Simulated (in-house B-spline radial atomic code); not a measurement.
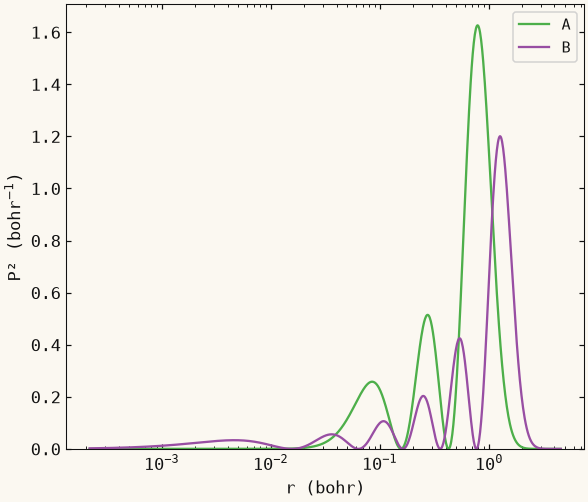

System: the uranium ion U¹²⁺, configuration [Xe] 4f14 5d10 6s2. Method: scalar-relativistic (spin-free one-electron X2C) PW91, spin-polarised, spherical fractional occupations, Fermi nucleus, basis-set limit; computed with an in-house B-spline radial code. Radial functions and radii carry no picture-change correction.

The plot shows the radial probability densities P² of 5d and 6s.

Q: Which curve belongs to which orbital?

Answer: A is 5d; B is 6s. 5d: outer maximum at 0.787 bohr, ⟨r⟩ = 0.853 bohr, 2 nodes, eigenvalue −274.1 eV; 6s: outer maximum at 1.27 bohr, ⟨r⟩ = 1.31 bohr, 5 nodes, eigenvalue −205.4 eV.

Run time: the run behind this needed 0.31 s (wall time) on one thread (processor not recorded).
